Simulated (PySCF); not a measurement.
# Two runs on C₂H₈O₂Si

System: C₂H₈O₂Si.
Method of the first run: TDDFT LDA/def2-SVPD, vertical, gas phase, core orbitals frozen in the response (PySCF 2.14.0).

The geometry comes from this level: PBE0-D3(BJ)/def2-SVP. Text and figures count atoms from 1; the logs count them from 0 in places.

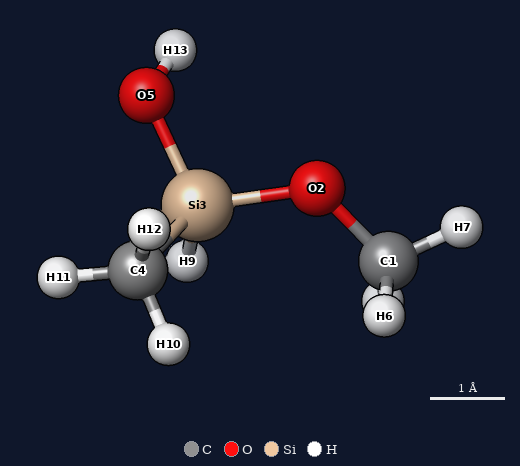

Fig. 1: The structure (ball-and-stick view, seen at a tilt; atoms are numbered from 1 in the order of the input). Bond lengths as drawn: C–H 1.10 to 1.11 Å, C–O 1.40 Å, C–Si 1.86 Å, H–O 0.96 Å, H–Si 1.50 Å and O–Si 1.66 to 1.67 Å.

## Input, the first run
```
{"job": {"kind": "uv", "xc": "LDA", "basis": "def2-SVPD", "ip": true}, "charge": 0, "multiplicity": 1}
C      1.358900    -0.972383     0.336931
O      0.712264     0.174251     0.803150
Si    -0.357455     1.090164    -0.085947
C     -2.023592     0.286212    -0.237224
O     -0.582969     2.512433     0.730053
H      0.664429    -1.825857     0.222990
H      2.133651    -1.268934     1.061299
H      1.854424    -0.808597    -0.639155
H      0.268033     1.313598    -1.431008
H     -1.954289    -0.675221    -0.769846
H     -2.722622     0.931878    -0.790587
H     -2.445842     0.097918     0.761904
H      0.211588     2.993220     0.978645
```

The first line tells a small driver script what to run in PySCF; the rest is the geometry in Å.

Launched with:
```bash
OMP_NUM_THREADS=1 python <driver script> task.json out
```

Hardware: 1 CPU thread, shared host.

## Output (the first run)
```
coarse grid: 10928 points
cycle   1  E = -517.4911103122  dE =  3.966e-01  |g| = 1.062e+00  |ddm| = 4.619e+00
cycle   2  E = -516.5338647907  dE =  9.572e-01  |g| = 2.385e+00  |ddm| = 3.110e+00
cycle   3  E = -517.7083763850  dE = -1.175e+00  |g| = 2.398e-01  |ddm| = 2.396e+00
cycle   4  E = -517.7192150665  dE = -1.084e-02  |g| = 1.222e-01  |ddm| = 3.525e-01
cycle   5  E = -517.7227059363  dE = -3.491e-03  |g| = 2.638e-02  |ddm| = 1.437e-01
cycle   6  E = -517.7228349616  dE = -1.290e-04  |g| = 1.487e-02  |ddm| = 4.191e-02
cycle   7  E = -517.7228774695  dE = -4.251e-05  |g| = 2.410e-03  |ddm| = 1.470e-02
cycle   8  E = -517.7228786954  dE = -1.226e-06  |g| = 6.720e-04  |ddm| = 3.354e-03
final grid: 99736 points
cycle   9  E = -517.8111581483  dE = -3.518e-05  |g| = 3.517e-03  |ddm| = 7.642e-02
cycle  10  E = -517.8111541162  dE =  4.032e-06  |g| = 5.416e-03  |ddm| = 8.825e-03
cycle  11  E = -517.8111611668  dE = -7.051e-06  |g| = 5.000e-04  |ddm| = 5.425e-03
cycle  12  E = -517.8111611938  dE = -2.708e-08  |g| = 3.765e-04  |ddm| = 8.407e-04
cycle  13  E = -517.8111612216  dE = -2.772e-08  |g| = 3.871e-05  |ddm| = 3.385e-04
cycle  14  E = -517.8111612219  dE = -3.328e-10  |g| = 1.839e-05  |ddm| = 6.660e-05
converged SCF energy = -517.8111612219

Static polarisability (au): isotropic 63.177, principal 57.085 63.335 69.110

Singlet excitations
state   eV       nm        f      main configurations
  1   6.2014    199.9   0.00146   H->L 1.00
  2   6.4870    191.1   0.00294   H->L+1 0.99
  3   6.9345    178.8   0.03003   H->L+2 0.85, H-1->L 0.14
  4   7.0009    177.1   0.01929   H-1->L 0.83, H->L+2 0.13
  5   7.2411    171.2   0.01614   H-1->L+1 0.91
  6   7.2512    171.0   0.00654   H-2->L 0.93
  7   7.4437    166.6   0.04091   H->L+3 0.91
  8   7.5221    164.8   0.02340   H-2->L+1 0.90
  9   7.6809    161.4   0.01508   H-1->L+2 0.96
 10   7.7493    160.0   0.03734   H->L+4 0.96

Triplet excitations (Tamm-Dancoff, eV): 6.1180 6.3657 6.7910 6.8319
Vertical ionisation energy (delta-SCF) = 9.6317 eV
```

The input of the second run differs as follows (lines with − go, lines with + come):
```diff
-"xc": "LDA"
+"xc": "BHandHLYP"
```

What does this change do to the results?

The total energies belong to different methods, so their difference says nothing on which is more stable or more accurate. The HOMO goes from −6.56 to −9.41 eV. The LUMO goes from −0.39 to 0.90 eV. The dipole moment goes from 1.33 to 1.53 D. The lowest excitation goes from 6.20 to 7.98 eV. The strongest computed line goes from 7.44 to 9.01 eV (the strongest in each run, whichever transition that is). The functional changes from LDA to BHandHLYP. Exact exchange removes part of the self-interaction error of semilocal functionals, which pushes filled and empty levels apart. The SCF takes 12 iterations against 14.

## Output (the second run)
```
coarse grid: 10928 points
cycle   1  E = -520.4990150162  dE =  3.814e-01  |g| = 8.083e-01  |ddm| = 4.315e+00
cycle   2  E = -520.4565978579  dE =  4.242e-02  |g| = 9.504e-01  |ddm| = 1.691e+00
cycle   3  E = -520.6253797344  dE = -1.688e-01  |g| = 5.639e-02  |ddm| = 8.393e-01
cycle   4  E = -520.6259496083  dE = -5.699e-04  |g| = 2.440e-02  |ddm| = 8.855e-02
cycle   5  E = -520.6261003277  dE = -1.507e-04  |g| = 4.648e-03  |ddm| = 3.261e-02
cycle   6  E = -520.6261047835  dE = -4.456e-06  |g| = 1.645e-03  |ddm| = 6.695e-03
final grid: 99736 points
cycle   7  E = -520.6815238783  dE = -1.213e-05  |g| = 2.814e-03  |ddm| = 4.589e-02
cycle   8  E = -520.6815237484  dE =  1.299e-07  |g| = 3.073e-03  |ddm| = 6.568e-03
cycle   9  E = -520.6815255327  dE = -1.784e-06  |g| = 2.906e-04  |ddm| = 2.585e-03
cycle  10  E = -520.6815255503  dE = -1.766e-08  |g| = 1.004e-04  |ddm| = 4.214e-04
cycle  11  E = -520.6815255530  dE = -2.699e-09  |g| = 1.541e-05  |ddm| = 1.578e-04
cycle  12  E = -520.6815255531  dE = -6.651e-11  |g| = 4.427e-06  |ddm| = 3.640e-05
converged SCF energy = -520.6815255531

Static polarisability (au): isotropic 56.654, principal 51.701 56.890 61.371

Singlet excitations
state   eV       nm        f      main configurations
  1   7.9761    155.4   0.00079   H->L 0.83
  2   8.1491    152.1   0.00555   H->L+1 0.78
  3   8.6146    143.9   0.03921   H->L+2 0.41, H-2->L 0.20, H->L+4 0.10
  4   8.6992    142.5   0.04329   H-1->L 0.27, H->L+2 0.19, H-2->L+1 0.10
  5   8.8733    139.7   0.01080   H-1->L 0.35, H-1->L+1 0.25, H-2->L 0.11
  6   9.0115    137.6   0.10920   H->L+4 0.37, H->L+3 0.21, H->L+2 0.18
  7   9.1624    135.3   0.04832   H-1->L+1 0.53, H-1->L 0.13, H-2->L+1 0.11
  8   9.2752    133.7   0.08564   H->L+3 0.29, H-2->L+1 0.17, H-2->L 0.16
  9   9.3825    132.1   0.02730   H-3->L 0.29, H-2->L+1 0.16, H-2->L 0.13
 10   9.5878    129.3   0.06582   H->L+3 0.23, H->L+4 0.20, H-2->L+1 0.13

Triplet excitations (Tamm-Dancoff, eV): 7.7346 7.8700 8.2385 8.3897
Vertical ionisation energy (delta-SCF) = 10.2726 eV
```

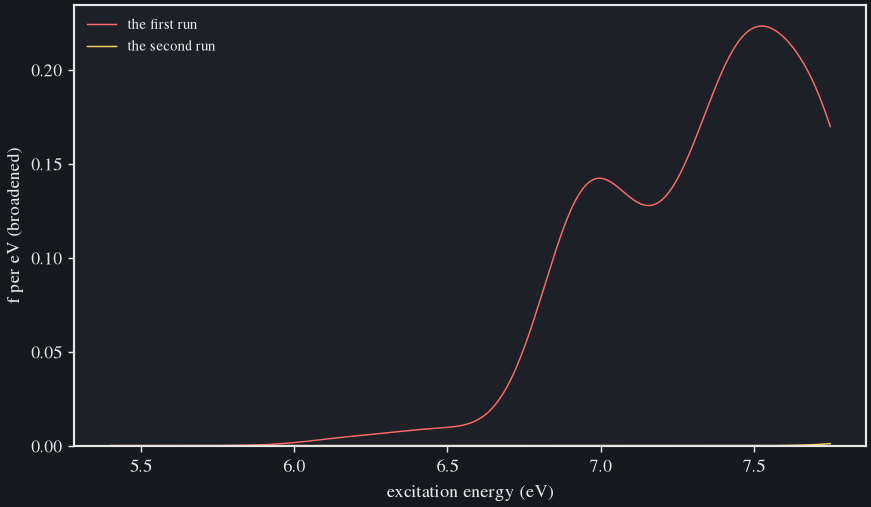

Fig. 2: Absorption of the two runs from their computed states, each broadened by a Gaussian of 0.35 eV full width; the range ends where the shorter list of states ends.

## The two runs side by side

```csv
quantity,the first run,the second run
outcome,converged,converged
total energy (hartree),−517.811161,−520.681526
HOMO (eV),−6.56,−9.41
LUMO (eV),−0.39,0.90
dipole moment (D),1.33,1.53
lowest excitation (eV),6.20,7.98
SCF iterations,14,12
strongest computed line (eV),7.44,9.01
basis functions,174,174
wall time (shared host),1.8 min,2.8 min
```

Hardware used for the timed runs behind this: one thread of Arm Neoverse N1. The machines were shared with other jobs.
